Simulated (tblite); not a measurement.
Energy and gradient calculation of BBr3 (charge +1)

The run: energy and gradient calculation of BBr3, charge +1, multiplicity 2. Method and program: IPEA1-xTB, U-SCC (tblite 0.8.0).

The geometry is that of the parent species in another charge or spin state. The geometry comes from this level: GFN2-xTB.

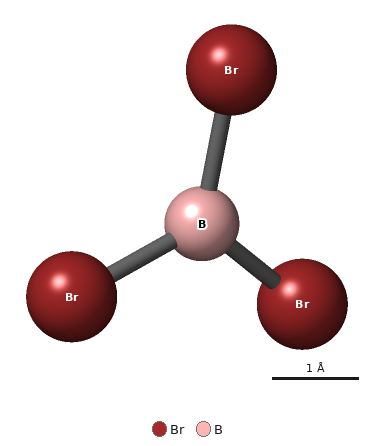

**Figure 1.** The structure as given in the input (ball-and-stick view, seen at a tilt).

## Input file (script.py)
```python
# IPEA1-xTB energy and gradient with ASE
import json
import numpy as np
from ase.io import read
from tblite.ase import TBLite
from ase.units import Debye

mol = read("start.xyz")
start = mol.get_positions()

mol.calc = TBLite(
    method="IPEA1-xTB",
    charge=1,
    multiplicity=2,
    accuracy=0.1,
    spin_polarization=1.0,
)
print(f"Energy: {mol.get_potential_energy():.6f} eV")
print(f"Dipole: {np.linalg.norm(mol.get_dipole_moment()) / Debye:.4f} D")
for a, q in zip(mol, mol.get_charges()):
    print(f"{a.symbol}{a.index + 1} {q:+.4f}")
print("Forces (eV/angstrom):")
for a, F in zip(mol, mol.get_forces()):
    print(f"{a.symbol:<2} {F[0]:11.6f} {F[1]:11.6f} {F[2]:11.6f}")
json.dump(dict(energy=mol.get_potential_energy(), forces=mol.get_forces().tolist(), dipole=mol.get_dipole_moment().tolist(), charges=mol.get_charges().tolist(),
               symbols=mol.get_chemical_symbols(), start=start.tolist(), final=mol.positions.tolist()), open("results.json", "w"))
```

## File start.xyz
```
4

Br    -1.526220    -0.932290     0.573420
B     -0.000220     0.000700     0.000580
Br     1.687540    -0.444770     0.693780
Br    -0.161100     1.376360    -1.267780
```

Launched with:
```bash
python script.py
```

## Output
```
------------------------------------------------------------
  cycle        total energy    energy error   density error
------------------------------------------------------------
      1     -12.69711157359  -1.2788722E+01   2.6140028E-01
      2     -12.70908507459  -1.1973501E-02   1.8979641E-01
      3     -12.70179970763   7.2853670E-03   1.1413831E-01
      4     -12.60681889922   9.4980808E-02   2.0927118E-01
      5     -12.64530671871  -3.8487819E-02   1.8183315E-01
      6     -12.73445946970  -8.9152751E-02   5.0344612E-02
      7     -12.74133047151  -6.8710018E-03   4.5244462E-03
      8     -12.74131348121   1.6990301E-05   3.9409349E-03
      9     -12.74113863216   1.7484905E-04   8.9806206E-03
     10     -12.74135204761  -2.1341545E-04   1.2593274E-03
     11     -12.74134671307   5.3345373E-06   1.8842580E-03
     12     -12.74135383276  -7.1196815E-06   9.5575790E-04
     13     -12.74135628442  -2.4516627E-06   6.9632286E-05
     14     -12.74135629747  -1.3052226E-08   3.1929262E-06
     15     -12.74135629750  -2.6433966E-11   5.1911913E-07
------------------------------------------------------------

 total:                                   0.019 sec
Energy: -346.709965 eV
Dipole: 0.0025 D
Br1 +0.2474
B2 +0.2578
Br3 +0.2474
Br4 +0.2474
Forces (eV/angstrom):
Br   -1.087562   -0.663874    0.409498
B     0.001074   -0.002483   -0.000597
Br    1.201393   -0.316145    0.494773
Br   -0.114905    0.982502   -0.903673
```

## Key numbers

| quantity | value |
| --- | --- |
| outcome | converged |
| total energy | −12.741356 hartree |
| largest force | 1.340 eV/Å |
| hardware | 1 thread of Intel Xeon @ 2.50GHz (Skylake/Cascade Lake), 189 GiB of memory available, shared host |
| wall time | 1.8 s |
| peak memory | 0.091 GiB |
